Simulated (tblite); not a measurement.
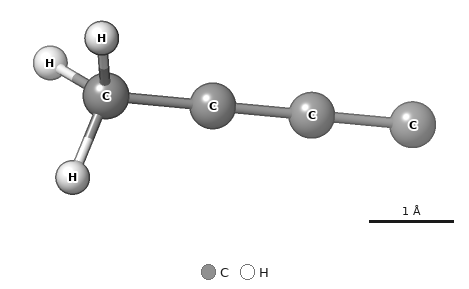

The input geometry (ball-and-stick view, seen at a tilt). Bond lengths as drawn: C–C 1.26 to 1.36 Å and C–H 1.10 Å.

C₄H₃ (charge +1): frequency calculation

- system: C₄H₃, charge +1
- method: GFN2-xTB harmonic vibrations, gas phase (tblite 0.8.0)

Input file
```
{"job": {"kind": "ir", "xc": "GFN2-xTB", "basis": "xTB"}, "charge": 1, "multiplicity": 1}
C      1.855757    -0.372150    -0.000038
C      0.587474    -0.211640     0.162786
C     -0.655917    -0.054057     0.322457
C     -1.995562     0.116099     0.494832
H     -2.551083    -0.146277    -0.423390
H     -2.234160     1.164808     0.747135
H     -2.374800    -0.520655     1.314015
```

The first line tells a small driver script what to run in tblite; the rest is the geometry in Å.

Machine: 1 CPU thread, shared host.

Launched with:
```bash
OMP_NUM_THREADS=1 python <driver script> task.json out
```

The program's output
```
mode    cm-1     km/mol
  1     147.8      0.19
  2     148.1      0.20
  3     417.9      7.49
  4     418.2      7.46
  5     836.1     84.12
  6     836.9     84.19
  7     906.9      0.42
  8    1175.3     82.79
  9    1176.0     82.82
 10    1260.1    253.96
 11    1637.4     68.63
 12    2172.0    760.85
 13    2834.9    122.42
 14    2834.9    122.73
 15    2870.5    207.01
ZPE 117.670  H(298)-E 133.155  G(298)-E 51.378 kJ/mol  S 274.28 J/(mol K)
```

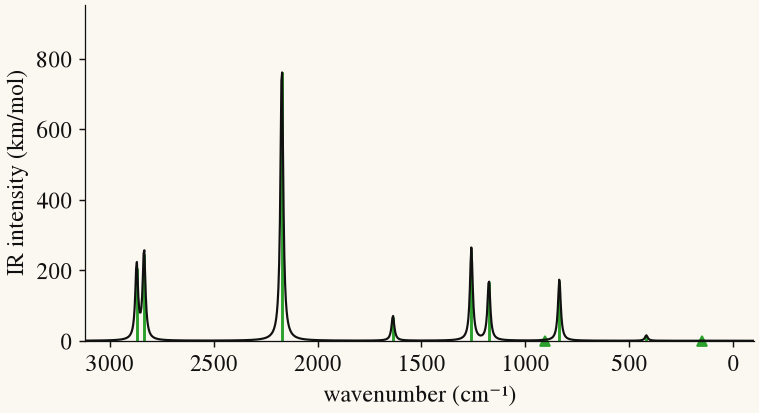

Harmonic infrared spectrum, unscaled: sticks (degenerate modes added up, dark ones marked on the axis) with a Lorentzian envelope of 16 cm⁻¹ full width, scaled to the tallest stick. 15 modes from 148 to 2870 cm⁻¹, none imaginary. The strongest line is at 2172 cm⁻¹ (761 km/mol). All modes, in cm⁻¹ (km/mol): 148 (0.2), 148 (0.2), 418 (7.5), 418 (7.5), 836 (84), 837 (84), 907 (0.4), 1175 (83), 1176 (83), 1260 (254), 1637 (69), 2172 (761), 2835 (122), 2835 (123), 2870 (207).

Key numbers

```csv
quantity,value
outcome,converged
total energy,−254.8291 eV
zero-point energy,28.1240 kcal/mol
peak memory,0.34 GiB
```

Cost: the GFN2-xTB harmonic vibrations run behind this (7 atoms in its input) took 0.2 s on one thread of Arm Neoverse N1. The machine was shared with other jobs.
